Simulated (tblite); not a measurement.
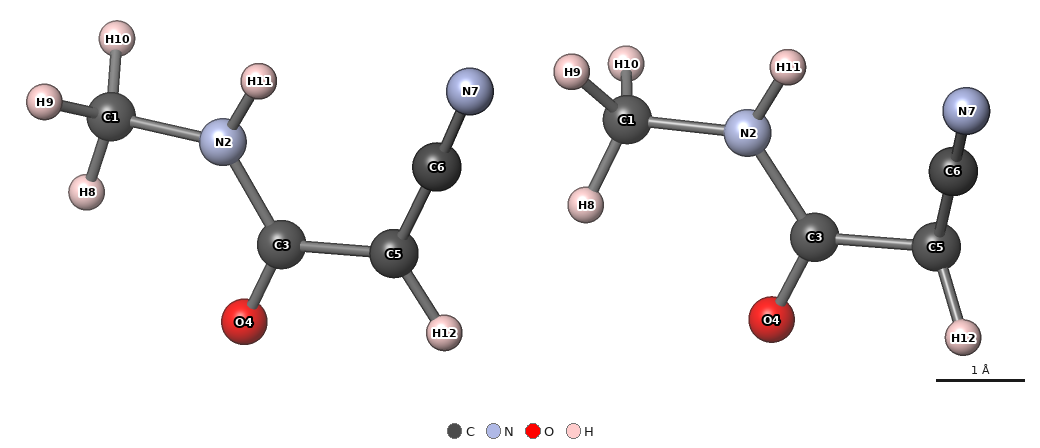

Two geometries of C4H5N2O (multiplicity 2), drawn at one scale. One is the start of a relaxation, the other its converged end. A ball-and-stick model, seen at a tilt.

Level of theory: tblite 0.8.0, GFN2-xTB geometry optimisation, gas phase. 

> Which one is relaxed?

The left one is the relaxed one. The energy falls by 0.884 eV in 85 geometry steps. The largest move after the best rigid fit is that of H8, 0.49 Å. By element the largest moves are H 0.49 Å, N 0.47 Å, C 0.41 Å, O 0.11 Å. Among the contacts that change: C5–C6 1.472 → 1.367 Å, N2–C3 1.440 → 1.365 Å, C3–O4 1.258 → 1.216 Å, C1–H10 1.131 → 1.092 Å. Among the angles between lasting bonds that change: C3–C5–C6 111.0° → 123.2°, C6–C5–H12 111.3° → 119.6°, N2–C3–C5 119.4° → 113.9°. Groups turn about C1–N2 by about 20°. Cost: 0.77 s on 1 thread of AMD EPYC, with other jobs on the host.
